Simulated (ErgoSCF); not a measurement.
# A workflow on quartet AlHSCl

Aim: the energy (quartet AlHSCl, UHF/pcseg-1), then a single-point energy (doublet AlHSCl, UHF/aug-pcseg-0), then the energy (quartet AlHSCl, UHF/aug-pcseg-0), then the energy (doublet AlHSCl, UHF/aug-pcseg-1), then the energy (quartet AlHSCl, UHF/aug-pcseg-1) of AlClHS. 

Program for the calculation: ErgoSCF 3.8.

4 further runs of the same task are left out: 4 set aside as unsound or not needed. Runs told in other sessions of the task aren't counted.

## Step 1: The structure to begin with

AlHSCl: 4 atoms, total charge 0, spin state quartet. SMILES of the parent species: `[SH][Al][Cl]`. The coordinates come from a PBE0-D4/def2-TZVP relaxation. That shape belongs to the parent species and isn't relaxed for this state.

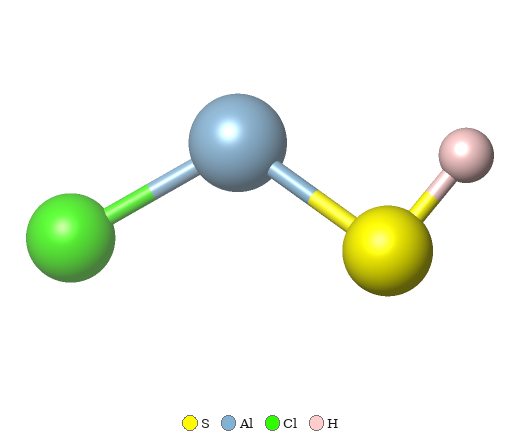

The structure, seen from a chosen angle (sulfur yellow, aluminium light blue, chlorine green, hydrogen pink).

## Step 2: The energy at UHF/pcseg-1 (run 1)

input.xyz

```xyz
4

S      0.439800     0.984900    -0.744700
Al    -0.394100    -0.525900     0.609100
Cl     0.226200    -2.507400     0.251000
H     -0.216400     1.988100    -0.135600
```

run.inp

```
set_nthreads(1)
molecule "input.xyz"
scf.max_number_of_iterations = 70
scf.use_diagonalization = 1
spin_polarization = 3
basis = "pcseg-1"
scf.output_mulliken_pop = 1
tmpdir = "."
run "HF"
```

The basis set pcseg-1 is read from a file made from the Basis Set Exchange's data (not shown).

Launch:

```console
ergo < run.inp
```

The program printed:

```text
[...]
INSC SCF_general constructor, number of basis functions: 59
[...]
INSC Energy   1 =       -631.90581992021
[...]
INDE E_LUMO =         -0.09307459321
[...]
INSC Energy  46 =      -1099.38687386968  ( diff     -0.000000000007503 )
[...]
RESC CONVERGED after  46 iterations.
RESC FINAL ENERGY:      -1099.38687386968
RESC FINAL <S2> =          3.76223004860
[...]
INSC SCF: dipole_moment_x [atomic units] =       0.22121798
INSC SCF: dipole_moment_y [atomic units] =       2.55613184
INSC SCF: dipole_moment_z [atomic units] =      -0.80885671
[...]
```

Wall time 58 s (1 thread of Arm Neoverse V2, shared host); peak memory 0.26 GiB.

## Step 3: The doublet: the energy at UHF/aug-pcseg-0 (run 2)

input.xyz is that of step 2.

run.inp

```
set_nthreads(1)
molecule "input.xyz"
scf.max_number_of_iterations = 70
scf.use_diagonalization = 1
spin_polarization = 1
basis = "aug-pcseg-0"
scf.output_mulliken_pop = 1
tmpdir = "."
run "HF"
```

The basis set aug-pcseg-0 is read from a file made from the Basis Set Exchange's data (not shown).

Launch:

```console
ergo < run.inp
```

The program printed:

```text
[...]
INSC SCF_general constructor, number of basis functions: 54
[...]
INSC Energy   1 =       -695.23891176810
[...]
INDE E_LUMO =         -0.03017898383
[...]
INSC Energy  20 =      -1098.22732655818  ( diff     -0.000000000026603 )
[...]
RESC CONVERGED after  20 iterations.
RESC FINAL ENERGY:      -1098.22732655818
RESC FINAL <S2> =          0.75425374669
[...]
INSC SCF: dipole_moment_x [atomic units] =      -1.02146870
INSC SCF: dipole_moment_y [atomic units] =       0.95950556
INSC SCF: dipole_moment_z [atomic units] =       1.07167841
[...]
```

Run time: 9.6 s. Hardware: 1 thread of Arm Neoverse V2, shared host; peak memory 0.26 GiB.

Runs 3 to 4 aren't shown in full; the table further down has their settings and results.

## Step 4: The energy at UHF/aug-pcseg-1 (run 5)

input.xyz is that of step 3.

run.inp

```
set_nthreads(1)
molecule "input.xyz"
scf.max_number_of_iterations = 70
scf.use_diagonalization = 1
spin_polarization = 3
basis = "aug-pcseg-1"
scf.output_mulliken_pop = 1
tmpdir = "."
run "HF"
```

The basis set aug-pcseg-1 is read from a file made from the Basis Set Exchange's data (not shown).

Launch:

```console
ergo < run.inp
```

The program printed:

```text
[...]
INSC SCF_general constructor, number of basis functions: 90
[...]
INSC Energy   1 =       -471.75552012162
[...]
INDE E_LUMO =         -0.08693794377
[...]
INSC Energy  60 =      -1099.39802993425  ( diff     -0.000000000005002 )
[...]
RESC CONVERGED after  60 iterations.
RESC FINAL ENERGY:      -1099.39802993425
RESC FINAL <S2> =          3.76345364251
[...]
INSC SCF: dipole_moment_x [atomic units] =       0.29021805
INSC SCF: dipole_moment_y [atomic units] =       2.15276951
INSC SCF: dipole_moment_z [atomic units] =      -0.81062627
[...]
```

Run time: 4.5 min. Hardware: 1 thread of Arm Neoverse V2, shared host; peak memory 0.26 GiB.

## Step 5: Overview of the runs

| run | level | partner | energy (Eh) | dipole moment (D) | ⟨S²⟩ | wall time |
| --- | --- | --- | --- | --- | --- | --- |
| 1 | UHF/pcseg-1 | other spin | -1099.386874 | 6.84 | 3.762 | 58 s |
| 2 | UHF/aug-pcseg-0 | base | -1098.227327 | 4.48 | 0.754 | 9.6 s |
| 3 | UHF/aug-pcseg-0 | other spin | -1098.074787 | 7.31 | 3.756 | 29 s |
| 4 | UHF/aug-pcseg-1 | base | -1099.548293 | 2.50 | 0.755 | 3.4 min |
| 5 | UHF/aug-pcseg-1 | other spin | -1099.398030 | 5.89 | 3.763 | 4.5 min |

## Step 6: Results

| quantity | value |
| --- | --- |
| run 5, UHF/aug-pcseg-1: total energy | -1099.39803 Eh |
| run 5, UHF/aug-pcseg-1: dipole moment | 5.89 D |
| run 5, UHF/aug-pcseg-1: ⟨S²⟩ | 3.763 |
| vertical energy of the quartet above the doublet, UHF/aug-pcseg-0 | 4.151 eV |
| vertical energy of the quartet above the doublet, UHF/aug-pcseg-1 | 4.089 eV |

**Reading.** At UHF/aug-pcseg-0: at this shape the quartet lies 4.15 eV (96 kcal/mol) above the doublet. At UHF/aug-pcseg-1: at this shape the quartet lies 4.09 eV (395 kJ/mol) above the doublet. Over runs 1, 3, 5 the dipole moment (its size) runs from 5.89 D (UHF/aug-pcseg-1) to 7.31 D (UHF/aug-pcseg-0). All runs together took 9.5 min, the longest 4.5 min.
